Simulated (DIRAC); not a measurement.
# CsF at HF/dyall-av2z (X2C-1eSO, uncontracted yes)

Wanted: a point of an energy scan of CsF. 

The calculation is run with DIRAC 26.1 (patched).

## 1. Starting point

CsF has 2 atoms, charge 0, and is taken as a singlet.

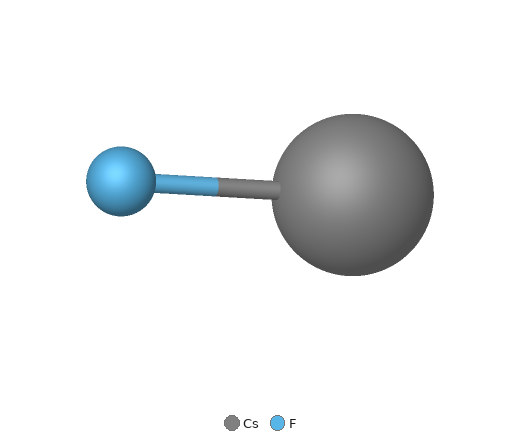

The structure, seen from a chosen angle (caesium grey, fluorine blue).

## 2. A point of an energy scan at HF/dyall-av2z (X2C-1eSO, uncontracted yes)

CsF.mol reads:

```
DIRAC
CsF
dyall-av2z
C   2              A
       55.    1
Cs        0.00000000      0.00000000      0.00000000
LARGE BASIS dyall.av2z
        9.    1
F         0.00000000      0.00000000      2.60661604
LARGE BASIS dyall.av2z
FINISH
```

calc.inp reads:

```
# DIRAC input
**DIRAC
.WAVE FUNCTION
**HAMILTONIAN
.X2C
.NOAMFI
**INTEGRALS
*READIN
.UNCONTRACT
**WAVE FUNCTION
.SCF
*END OF
```

The run is started by

```console
pam --inp=calc.inp --mol=CsF.mol --noarch --mw=122 --aw=276
```

Output:

```text
SCF - CYCLE
                                   -----------

* Convergence on norm of error vector (gradient).
  Desired convergence:1.000D-07
  Allowed convergence:1.000D-06

* ERGVAL - convergence in total energy
* FCKVAL - convergence in maximum change in total Fock matrix
* EVCVAL - convergence in error vector (gradient)
[... 10 lines left out ...]
* Convergence after   14 iterations.
[... 3 lines left out ...]
                                   TOTAL ENERGY
[... 4 lines left out ...]
   Electronic energy                        :    -7984.9400126733872
[... 1 line left out ...]
   Other contributions to the total energy
   Nuclear repulsion energy                 :      100.4914859724718
[... 2 lines left out ...]
   Total energy                             :    -7884.4485267009150
[... 38 lines left out ...]
* Occupation in fermion symmetry E1
  * Inactive orbitals
      1/2  1/2  1/2  1/2  3/2  1/2  1/2  3/2  1/2  3/2  1/2  5/2  3/2  1/2  1/2  1/2  1/2  3/2
      1/2  3/2  1/2  5/2  3/2  1/2  1/2  1/2  1/2  3/2  1/2  1/2  3/2  1/2
  * Virtual orbitals
      1/2  1/2  3/2  1/2  1/2  1/2  3/2  1/2  1/2  1/2  3/2  1/2  3/2  5/2  1/2  3/2  1/2  1/2
      1/2  3/2  1/2  1/2  3/2  1/2  1/2  3/2  5/2  1/2  3/2  1/2  1/2  3/2  1/2  1/2  3/2  1/2
      1/2  3/2  5/2  1/2  3/2  1/2  1/2  1/2  3/2  1/2  3/2  1/2  5/2  3/2  1/2  1/2  3/2  5/2
      3/2  1/2  1/2  3/2  1/2  1/2  1/2  1/2  3/2  1/2  3/2  1/2  5/2  3/2  1/2  1/2  3/2  1/2
      1/2  1/2  3/2  1/2  5/2  3/2  1/2  1/2  3/2  1/2  1/2  3/2  1/2  3/2  1/2  5/2  3/2  1/2
      1/2  1/2  1/2  3/2  1/2  1/2  3/2  1/2  3/2  1/2  5/2  3/2  1/2  1/2  1/2  1/2  3/2  1/2
      3/2  1/2  5/2  3/2  1/2  1/2  1/2  1/2  3/2  1/2  3/2  1/2  5/2  3/2  1/2  1/2  1/2  3/2
      1/2  1/2  1/2  3/2  1/2  5/2  3/2  1/2  1/2  3/2  1/2  1/2  1/2  1/2  1/2  3/2  1/2  1/2
      1/2  3/2  1/2  1/2  1/2  1/2  3/2  1/2  1/2  1/2  1/2  1/2

* Occupation of subblocks
                       E1 :   1/2  3/2  5/2
  closed shells (f=1.0000):   21    9    2
 virtual shells (f=0.0000):   98   46   12
tot.num. of pos.erg shells:  119   55   14

* HOMO - LUMO gap:

    E(LUMO) :    -0.00759106 au (symmetry E1 )
  - E(HOMO) :    -0.39569638 au (symmetry E1 )
  ------------------------------------------
    gap     :     0.38810532 au

 * Closing HDF5 checkpoint file
    - Checkpoint file contains all required data, can be used for restarts
    - Checkpoint file closed

*****************************************************
********** E N D   of   D I R A C  output  **********
*****************************************************

>>>> Total WALL time used in DIRAC: 7s
```

Wall time 6.9 s (1 thread of Arm Neoverse V2, shared host); peak memory 0.072 GiB.

## 3. Outcome

At HF/dyall-av2z (X2C-1eSO, uncontracted yes):

```
     quantity           value
 total energy  -7884.44853 Eh
  HOMO energy       -10.77 eV
  LUMO energy        -0.21 eV
HOMO–LUMO gap        10.56 eV
```
